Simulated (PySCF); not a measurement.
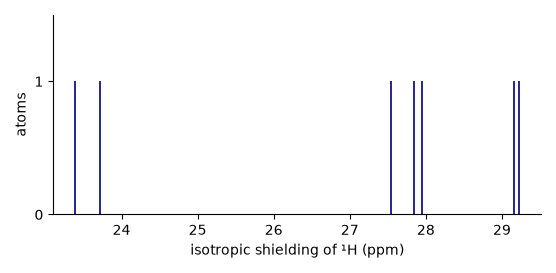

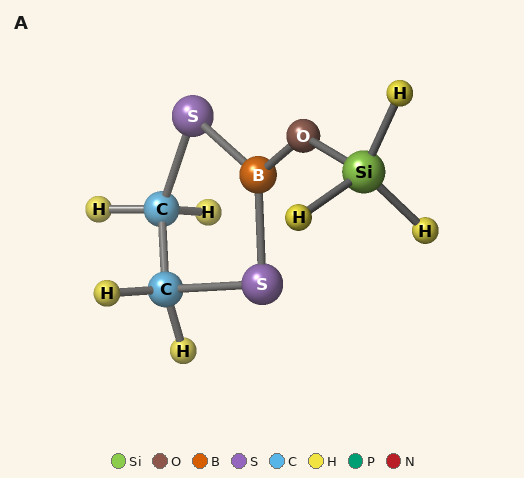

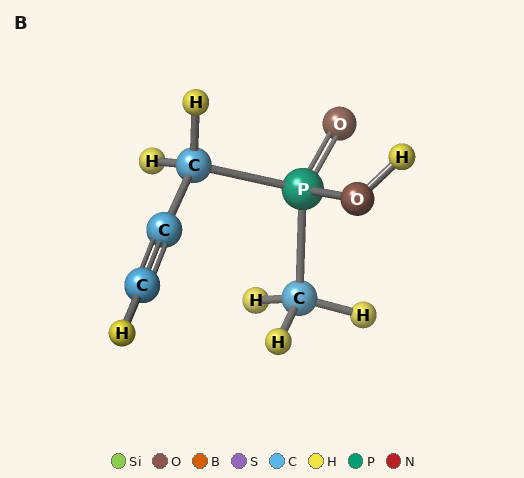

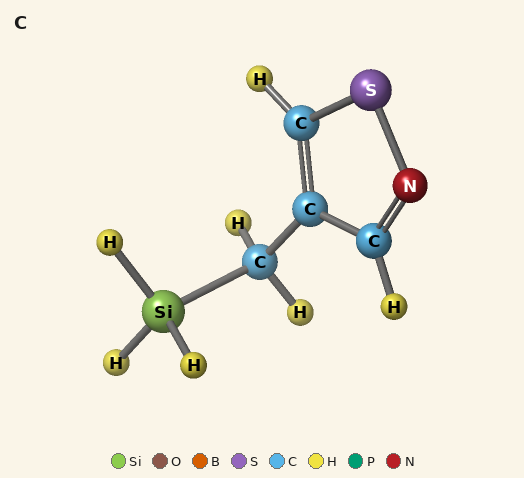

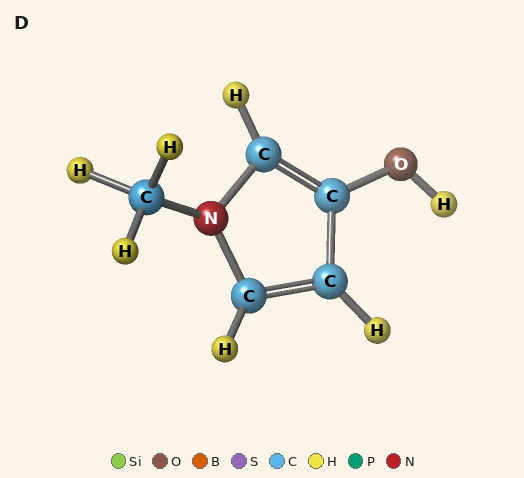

The sticks are computed shieldings of one of the molecules, for one fixed geometry (GFN2-xTB) with near-equal lines merged to their mean. Low shielding means a high chemical shift. Method: GIAO PBE0/pcSseg-1 NMR shielding, non-relativistic, gas phase (PySCF 2.14.0).

Which molecule gives this pattern?

C, `[SiH3]Cc1cnsc1`. Its 7 H atoms give lines at 23.39, 23.72, 27.54, 27.84, 27.95, 29.16, 29.22 ppm.

The geometry is semi-empirical. Around P, Si such bond lengths and angles can be off by a tenth of an ångström or more and by several degrees, and values that hang on the shape move with them.

Run times: 4 timed runs behind this (PBE0/pcSseg-1 NMR shielding; inputs of 14 atoms) took 14 to 28 s of wall time each, on one thread of Arm Neoverse V1. The hosts were shared with other jobs.
